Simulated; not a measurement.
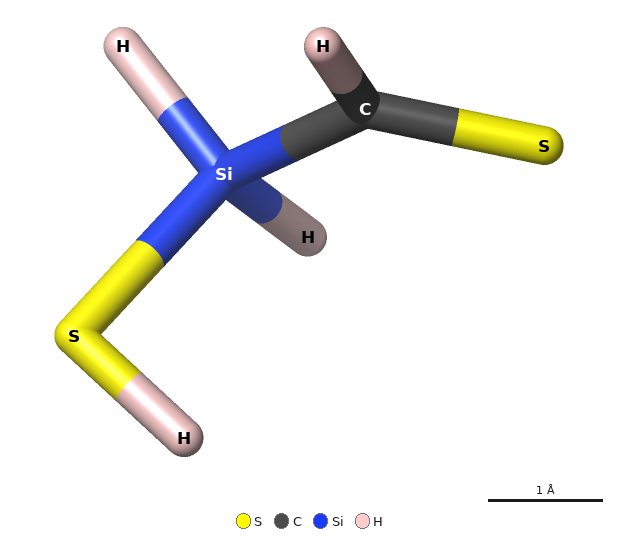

The structure as it stands in the input.

Input:

```yaml
crystal:
  periodic: [false, false, false]
  atoms:
    - {symbol: S, position_ang: [-1.276617, 0.832279, -2.003167]}
    - {symbol: C, position_ang: [0.073065, 0.400919, -1.235944]}
    - {symbol: Si, position_ang: [0.200304, 0.351808, 0.636126]}
    - {symbol: S, position_ang: [0.464701, -1.671055, 1.269230]}
    - {symbol: H, position_ang: [0.944083, 0.088343, -1.820358]}
    - {symbol: H, position_ang: [-1.017425, 0.973031, 1.203241]}
    - {symbol: H, position_ang: [1.437311, 1.040572, 1.085489]}
    - {symbol: H, position_ang: [-0.733122, -2.072998, 0.809586]}
basis:
  gaussian: {orbitals: "6-31G*"}
hamiltonian: {xc: {name: r2SCAN}}
md: {timestep: 1 fs, n_steps: 50, ensemble: nve, temperature: 500, initial_velocities: maxwell_boltzmann, seed: 177}
```

It was started with:

```sh
dft run in.yaml --threads 2 --pin off --events-out ev --progress --plain --max-ram 4352MiB
```

What the program printed (its end):

```
mean field -30645.84695799 eV, -1126.2141032049 hartree, gradient 1.8e-5 eV, S^2 0.000000; 1 other end points of the search recorded, 0 dependent functions left out
the calculation of the forces begins
reference -30645.84696764 eV, -1126.2141035597 hartree; 28, 28 occupied and 52, 52 virtual orbitals, 969 factors
md step    50: t =    50.00 fs  T =   336.5 K  F+E_penalty+E_count = -30645.84695799 eV  E_kin = 0.261005 eV  conserved = -30645.58595342 eV  (28 SCF iters)
Total energy: -30645.84696764 eV, -1126.2141035597 hartree
Atom 0 at    -1.285216     0.960281    -2.094185 Å, force    -0.413110     0.025428     0.130381 eV/Å
Atom 1 at    -0.064879     0.297416    -1.254082 Å, force     0.541703     0.310770    -0.036096 eV/Å
Atom 2 at     0.172555     0.283939     0.622623 Å, force    -0.051324     0.285715     0.263104 eV/Å
Atom 3 at     0.533068    -1.690298     1.394471 Å, force    -0.089773    -0.111760    -0.286363 eV/Å
Atom 4 at     0.798204    -0.017791    -1.843436 Å, force     0.228717    -0.369246    -0.045275 eV/Å
Atom 5 at    -0.958639     1.016169     1.239106 Å, force    -0.174082    -0.141312     0.012646 eV/Å
Atom 6 at     1.414146     1.012524     1.005527 Å, force     0.018849     0.067980    -0.194796 eV/Å
Atom 7 at    -0.106985    -2.316814     0.380608 Å, force    -0.060980    -0.067575     0.156400 eV/Å
Dipole moment:     0.128525    -0.055434    -0.099444 e Å
```

The calculation finished and met its thresholds.

Run time: the run behind this (8 atoms in its input) needed 2.1 min (wall time) on 2 threads of Arm Neoverse V2. The host was shared, so the time is rough. The program was a development build.
